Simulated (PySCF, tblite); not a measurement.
# C14H32OSi15: electronic excitations, NMR shifts, part 2 of 2

tblite 0.8.0 and PySCF 2.14.0. Atoms count from 0.

## 4. NMR shifts: GIAO KT3/pcSseg-1

Job settings and geometry (Å):

```
{"job": {"kind": "nmr", "xc": "KT3", "basis": "pcSseg-1", "pop": false}, "charge": 0, "multiplicity": 1}
C     -3.174888     0.164441     0.164427
C     -0.996224    -2.070232     0.182077
C     -0.996406     0.181974    -2.070455
C     -1.003845     0.132511     2.364273
Si    -2.104011    -0.967387     1.262167
C     -1.003898     2.364548     0.132008
Si    -2.104185     1.262201    -0.967642
C     -3.161299     2.316824     2.316543
Si    -2.089917     3.452407     1.237668
Si    -2.089537     1.238435     3.452214
Si    -4.294447     1.242904     1.243048
C      1.141632     0.149460     0.149149
C      3.337213    -1.863060    -0.094262
C      1.140180    -2.092395    -2.092539
C      3.337215    -0.094243    -1.863332
Si     2.300168    -1.043620    -3.157243
Si     2.300209    -3.156982    -1.043616
Si     0.059620    -0.972442    -0.972578
C      1.280294     0.150862    -4.219136
C      1.280612    -4.218823     0.151185
C      1.211725    -2.018562     2.298619
Si     2.300929    -0.908209     1.206770
Si     0.130047    -3.170616     1.244579
Si     0.134325    -0.944914     3.427315
C      1.211237     2.298591    -2.019229
Si     2.300702     1.207033    -0.908840
Si     0.129722     1.244304    -3.171053
Si     0.133993     3.427441    -0.945753
Si     0.066234     1.253104     1.252700
O      4.057122    -0.964158    -0.964304
H     -3.808312    -0.462206    -0.462135
H     -1.634289    -2.707655    -0.428272
H     -1.634373    -0.428598    -2.707762
H     -2.983469    -1.834245     2.097088
H     -2.983809     2.097101    -1.834545
H     -3.789389     2.946162     2.945888
H     -2.949464     4.338555     0.425131
H     -1.268981     4.335867     2.090878
H     -2.948569     0.426016     4.339129
H     -1.268399     2.092119     4.335023
H     -5.178481     0.410357     2.084063
H     -5.178760     2.083758     0.410469
H      4.157924    -2.375849     0.415419
H      0.501582    -2.715696    -2.715664
H      4.157730     0.415477    -2.376448
H      3.172938    -1.887711    -4.008296
H      3.172816    -4.008262    -1.887764
H      0.697489    -0.428728    -4.929424
H      1.941305     0.778672    -4.810311
H      0.697577    -4.928887    -0.428480
H      1.941696    -4.809843     0.779133
H      1.855057    -2.630136     2.929050
H      3.216760    -0.082718     2.036329
H     -0.684663    -4.072854     2.099017
H     -0.664133    -1.810684     4.320032
H      0.988374    -0.106611     4.292713
H      1.854466     2.928995    -2.630884
H      3.216362     2.037195    -0.083710
H     -0.684839     2.098533    -4.073538
H     -0.664485     4.319845    -1.811559
H      0.988178     4.293009    -0.107844
H      0.943707     2.109331     2.108853
```

Level: GIAO KT3/pcSseg-1 NMR shielding, non-relativistic, gas phase.

The log of the run:

```text
start: PBE on a coarse grid of 55396 points
cycle   1  E = -4966.5990303060  dE =  4.182e+00  |g| = 1.678e+00  |ddm| = 8.759e+00
cycle   2  E = -4964.7645738492  dE =  1.834e+00  |g| = 3.086e+00  |ddm| = 6.114e+00
cycle   3  E = -4967.1238349002  dE = -2.359e+00  |g| = 7.810e-01  |ddm| = 5.572e+00
cycle   4  E = -4967.2806543374  dE = -1.568e-01  |g| = 1.511e-01  |ddm| = 1.579e+00
cycle   5  E = -4967.2844330246  dE = -3.779e-03  |g| = 9.662e-02  |ddm| = 3.649e-01
cycle   6  E = -4967.2869312295  dE = -2.498e-03  |g| = 2.096e-02  |ddm| = 1.640e-01
cycle   7  E = -4967.2870313606  dE = -1.001e-04  |g| = 8.498e-03  |ddm| = 4.347e-02
final grid: 445972 points
cycle   8  E = -5015.3485282436  dE = -1.144e-01  |g| = 4.900e-01  |ddm| = 1.594e+00
cycle   9  E = -5015.3387913021  dE =  9.737e-03  |g| = 3.995e-01  |ddm| = 8.244e-01
cycle  10  E = -5015.3451644452  dE = -6.373e-03  |g| = 3.054e-01  |ddm| = 7.857e-01
cycle  11  E = -5015.3634765520  dE = -1.831e-02  |g| = 1.904e-02  |ddm| = 3.671e-01
cycle  12  E = -5015.3635584466  dE = -8.189e-05  |g| = 9.626e-03  |ddm| = 4.835e-02
cycle  13  E = -5015.3635817077  dE = -2.326e-05  |g| = 4.162e-03  |ddm| = 2.173e-02
cycle  14  E = -5015.3635877523  dE = -6.045e-06  |g| = 1.068e-03  |ddm| = 7.003e-03
cycle  15  E = -5015.3635878924  dE = -1.401e-07  |g| = 3.615e-04  |ddm| = 2.385e-03
cycle  16  E = -5015.3635875341  dE =  3.583e-07  |g| = 8.293e-05  |ddm| = 7.145e-04
converged SCF energy = -5015.3635875341

GIAO shielding tensors (ppm)
atom      isotropic    diamagn.    paramagn.     s11        s22        s33       span
  0 C      180.522     263.576     -83.054    171.634    172.687    197.245     25.611
  1 C      170.998     263.648     -92.650    165.731    170.294    176.968     11.237
  2 C      170.997     263.646     -92.649    165.723    170.301    176.967     11.245
  3 C      184.848     269.157     -84.309    176.694    184.949    192.901     16.207
  4 Si     379.757     885.422    -505.665    353.000    385.629    400.642     47.642
  5 C      184.851     269.158     -84.307    176.704    184.953    192.897     16.193
  6 Si     379.743     885.421    -505.677    352.998    385.605    400.628     47.630
  7 C      193.672     263.285     -69.612    179.995    182.937    218.085     38.090
  8 Si     400.912     884.174    -483.262    371.478    382.656    448.601     77.124
  9 Si     400.908     884.174    -483.266    371.494    382.624    448.607     77.113
 10 Si     398.689     883.036    -484.347    373.178    378.436    444.453     71.275
 11 C      172.243     264.942     -92.699    168.136    170.472    178.122      9.986
 12 C      124.331     259.152    -134.821     91.465    102.646    178.882     87.417
 13 C      173.929     261.393     -87.464    160.473    170.573    190.743     30.270
 14 C      124.334     259.152    -134.818     91.472    102.646    178.883     87.411
 15 Si     389.649     884.380    -494.731    370.981    396.501    401.464     30.483
 16 Si     389.646     884.378    -494.732    370.982    396.451    401.505     30.523
 17 Si     373.317     881.587    -508.269    366.720    376.414    376.819     10.099
 18 C      178.738     258.643     -79.905    172.425    176.718    187.071     14.646
 19 C      178.727     258.657     -79.930    172.410    176.715    187.056     14.646
 20 C      185.635     265.252     -79.618    177.970    184.316    194.618     16.648
 21 Si     389.756     885.331    -495.575    369.617    389.605    410.045     40.428
 22 Si     382.055     884.172    -502.117    356.739    385.818    403.607     46.869
 23 Si     405.952     885.187    -479.235    371.125    392.309    454.423     83.298
 24 C      185.641     265.252     -79.611    177.978    184.323    194.623     16.644
 25 Si     389.752     885.329    -495.577    369.564    389.615    410.077     40.513
 26 Si     382.074     884.173    -502.099    356.746    385.828    403.648     46.902
 27 Si     405.965     885.190    -479.225    371.143    392.316    454.437     83.294
 28 Si     382.667     886.508    -503.841    360.018    392.880    395.104     35.086
 29 O      264.973     392.691    -127.718    209.310    225.628    359.981    150.670
 30 H       32.148      34.430      -2.283     26.769     29.837     39.838     13.069
 31 H       31.715      36.933      -5.219     27.900     29.891     37.353      9.454
 32 H       31.714      36.934      -5.220     27.900     29.890     37.353      9.453
 33 H       26.237      34.095      -7.858     22.485     24.798     31.427      8.941
 34 H       26.236      34.094      -7.858     22.485     24.797     31.425      8.941
 35 H       32.722      25.607       7.115     27.221     27.305     43.640     16.420
 36 H       27.103      29.681      -2.578     23.020     25.255     33.034     10.015
 37 H       27.025      29.677      -2.652     23.303     25.256     32.515      9.211
 38 H       27.102      29.679      -2.577     23.019     25.254     33.033     10.015
 39 H       27.025      29.679      -2.654     23.305     25.256     32.513      9.208
 40 H       26.845      28.384      -1.540     23.365     23.990     33.179      9.814
 41 H       26.844      28.383      -1.539     23.364     23.989     33.178      9.814
 42 H       28.227      31.907      -3.680     24.336     28.273     32.073      7.738
 43 H       31.539      35.487      -3.948     27.853     28.809     37.955     10.102
 44 H       28.228      31.907      -3.679     24.338     28.272     32.074      7.736
 45 H       26.513      30.286      -3.773     22.221     24.195     33.124     10.904
 46 H       26.512      30.284      -3.772     22.219     24.194     33.124     10.904
 47 H       31.568      31.105       0.463     27.606     27.837     39.261     11.655
 48 H       31.745      29.297       2.447     27.743     28.054     39.437     11.695
 49 H       31.568      31.107       0.461     27.607     27.838     39.259     11.652
 50 H       31.743      29.299       2.444     27.741     28.053     39.435     11.694
 51 H       32.464      31.778       0.687     27.012     29.074     41.306     14.294
 52 H       26.350      32.882      -6.532     23.592     24.149     31.308      7.716
 53 H       26.468      31.359      -4.891     22.278     24.633     32.491     10.213
 54 H       27.092      30.766      -3.674     22.618     25.412     33.247     10.630
 55 H       27.069      30.816      -3.747     23.179     25.416     32.613      9.434
 56 H       32.466      31.777       0.689     27.013     29.075     41.308     14.295
 57 H       26.349      32.881      -6.532     23.591     24.150     31.307      7.716
 58 H       26.468      31.360      -4.892     22.278     24.635     32.492     10.214
 59 H       27.094      30.769      -3.675     22.619     25.413     33.250     10.631
 60 H       27.070      30.817      -3.747     23.180     25.416     32.614      9.434
 61 H       26.233      36.007      -9.774     24.383     24.850     29.466      5.082
```

Wall time 61 s (4 threads of Arm Neoverse V1, shared host); peak memory 2.5 GiB.

Shifts follow as δ = σ(reference) − σ, with reference shieldings (ppm) from runs at the same level and on the same kind of geometry: ¹H TMS 31.76, ¹³C TMS 184.7, ²⁹Si TMS 361.7, ¹⁷O H2O 330.8. The references are single molecules in the gas phase, so shifts against H2O, NH3, PH3, H3PO4 or CFCl3 are not on the usual liquid scales and can be off by tens of ppm. Atoms listed in one row are averaged.

```csv
atoms,environment,σ (ppm),δ (ppm)
"C12, C14","carbon bonded to O, 2 Si, H",124.3,60.4
"C1, C2","carbon bonded to 3 Si, H",171.0,13.7
C11,carbon bonded to 4 Si,172.2,12.5
C13,"carbon bonded to 3 Si, H",173.9,10.8
"C18, C19","carbon bonded to 2 Si, 2 H",178.7,6.0
C0,"carbon bonded to 3 Si, H",180.5,4.2
"C3, C5",carbon bonded to 4 Si,184.8,-0.1
"C20, C24","carbon bonded to 3 Si, H",185.6,-0.9
C7,"carbon bonded to 3 Si, H",193.7,-9.0
H61,hydrogen on a silicon bonded to 3 C,26.23,5.53
"H33, H34",hydrogen on a silicon bonded to 3 C,26.24,5.52
"H52, H57",hydrogen on a silicon bonded to 3 C,26.35,5.41
"H53, H58",hydrogen on a silicon bonded to 3 C,26.47,5.29
"H45, H46",hydrogen on a silicon bonded to 3 C,26.51,5.25
"H40, H41",hydrogen on a silicon bonded to 2 C,26.84,4.92
"H37, H39",hydrogen on a silicon bonded to 2 C,27.02,4.74
"H55, H60",hydrogen on a silicon bonded to 2 C,27.07,4.69
"H54, H59",hydrogen on a silicon bonded to 2 C,27.09,4.67
"H36, H38",hydrogen on a silicon bonded to 2 C,27.10,4.66
"H42, H44","hydrogen on a carbon bonded to O, 2 Si",28.23,3.53
H43,hydrogen on a carbon bonded to 3 Si,31.54,0.22
"H47, H49",hydrogen on a carbon bonded to 2 Si,31.57,0.19
"H31, H32",hydrogen on a carbon bonded to 3 Si,31.71,0.05
"H48, H50",hydrogen on a carbon bonded to 2 Si,31.74,0.02
H30,hydrogen on a carbon bonded to 3 Si,32.15,-0.39
"H51, H56",hydrogen on a carbon bonded to 3 Si,32.46,-0.70
H35,hydrogen on a carbon bonded to 3 Si,32.72,-0.96
Si17,silicon bonded to 4 C,373.3,-11.6
"Si4, Si6","silicon bonded to 3 C, H",379.8,-18.1
"Si22, Si26","silicon bonded to 3 C, H",382.1,-20.4
Si28,"silicon bonded to 3 C, H",382.7,-21.0
"Si15, Si16","silicon bonded to 3 C, H",389.6,-28.0
"Si21, Si25","silicon bonded to 3 C, H",389.8,-28.1
Si10,"silicon bonded to 2 C, 2 H",398.7,-37.0
"Si8, Si9","silicon bonded to 2 C, 2 H",400.9,-39.2
"Si23, Si27","silicon bonded to 2 C, 2 H",406.0,-44.3
O29,oxygen bonded to 2 C,265.0,65.8
```

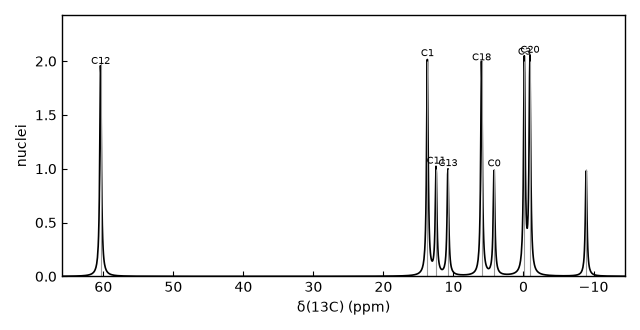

¹³C lines at the computed shifts, without couplings. Lines are broadened to a width of 0.28 ppm (Lorentzian).

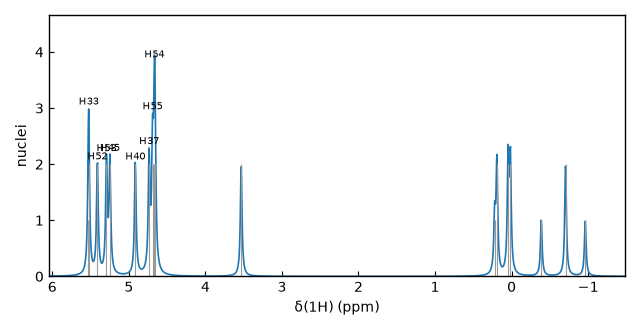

¹H lines at the computed shifts, without couplings. Lines are broadened to a width of 0.03 ppm (Lorentzian).

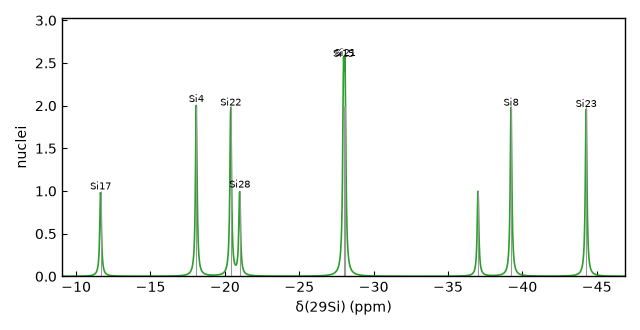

²⁹Si lines at the computed shifts, without couplings. Lines are broadened to a width of 0.13 ppm (Lorentzian).

Ring of atoms C0, C1, C2, Si4, Si6, Si17: NICS(0) -0.2, NICS(1) -0.3, NICS(1)zz 3.8 ppm (means of both faces).

Ring of atoms C0, C3, Si4, C5, Si6, Si28: NICS(0) -0.3, NICS(1) 0.0, NICS(1)zz -2.8 ppm (means of both faces).

Ring of atoms C0, C3, Si4, C7, Si9, Si10: NICS(0) -1.2, NICS(1) -0.7, NICS(1)zz 0.4 ppm (means of both faces).

## 5. Summary of results

The summary covers parts 1 to 2.

```
                                                               quantity                                                                                            value
                                          lowest singlet (B3LYP/6-31G*)                                                                      4.38 eV (283 nm), f = 0.004
                               brightest single state of those computed                                                                      state 5, 5.58 eV, f = 0.020
                                                         lowest triplet                                                                                          4.22 eV
                                      vertical ionisation energy (ΔSCF)                                                                                          7.11 eV
 ¹³C shifts against TMS (KT3/pcSseg-1, means over atoms taken as alike)                                           60.4, 13.7, 12.5, 10.8, 6.0, 4.2, -0.1, -0.9, -9.0 ppm
  ¹H shifts against TMS (KT3/pcSseg-1, means over atoms taken as alike)  5.53, 5.52, 5.41, 5.29, 5.25, 4.92, 4.74, 4.69, 4.67, 4.66, 3.53, 0.22, 0.19, 0.05 ppm and more
²⁹Si shifts against TMS (KT3/pcSseg-1, means over atoms taken as alike)                                -11.6, -18.1, -20.4, -21.0, -28.0, -28.1, -37.0, -39.2, -44.3 ppm
                                  ¹⁷O shifts against H2O (KT3/pcSseg-1)                                                                                         65.8 ppm
```

What this shows: The first singlet state (HOMO→LUMO 0.93) lies at 4.38 eV and is weak; of the 6 states computed, the strongest absorption comes from state 5 at 5.58 eV. The lowest triplet lies 0.16 eV below the lowest singlet. The orbital energy would give 5.65 eV for ionisation, ΔSCF gives 7.11 eV. At KT3/pcSseg-1: The widest tensor belongs to O29: span 151 ppm, with a paramagnetic part of -128 ppm.
